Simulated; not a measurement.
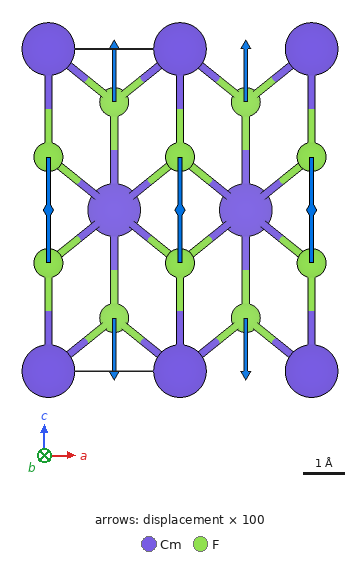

A relaxation of a crystal of CmF₂ (built on the MoSi2 type) (coarse preliminary run). The starting structure is drawn; blue arrows show the displacements (the part carried along by the change of the cell is left out), 100 times their true length.

Style: ball-and-stick. Shown: the conventional cell (2 times the calculation's cell), repeated 2 × 1 × 1 with one cell outlined, along the b axis. Lengths and directions refer to the drawn axes.

These are results of DFT LDA, scalar-relativistic, plane waves, PAW, not measurements. Set-up: plane-wave cutoff 420 eV; k-point mesh 8 × 8 × 8; occupations gaussian; smearing width 0.05 eV; collinear spin; cell relaxed at fixed volume; force threshold 0.04 eV/Å; at most 40 steps.

Atoms of which element are displaced furthest, and by how much?

Fluorine: up to 0.015 Å, against 0.000 Å for curium.

What did the optimiser do to the structure, and how much energy did it gain?

The energy falls by 0.159 eV per cell of the calculation in 4 accepted moves (6 points after the start). Largest force component: 0.73 eV/Å at the start, 0.011 eV/Å at the end. Pressure: −11.19 GPa at the start and −8.85 GPa at the end. At 2 points the geometry stayed and the basis and grid were re-selected for the new cell (energy shift of 10.0 meV per cell of the calculation at most each time). The largest moves relative to the cell, 0.015 Å, are those of F atoms. Cm stays in place. The drawn cell changes at constant volume: a = b 3.238 → 3.367 Å (+4.0 %), c 7.924 → 7.325 Å (−7.6 %). Among the contacts that change: Cm–F 2.657 → 2.472 Å, Cm–Cm 3.238 → 3.367 Å, Cm–F 2.635 → 2.662 Å. Bond angles that change, for instance: Cm–F–Cm 120.6° → 126.9°, Cm–F–Cm 119.7° → 116.6°, Cm–F–Cm 75.8° → 78.5°. The space group stays I4/mmm (No. 139). The run may lie on a higher electronic state than the lowest, so the end point isn't shown to be the ground-state structure. The run took 26 s on 4 threads of Arm Neoverse N1 (shared host), peak memory 0.45 GiB.
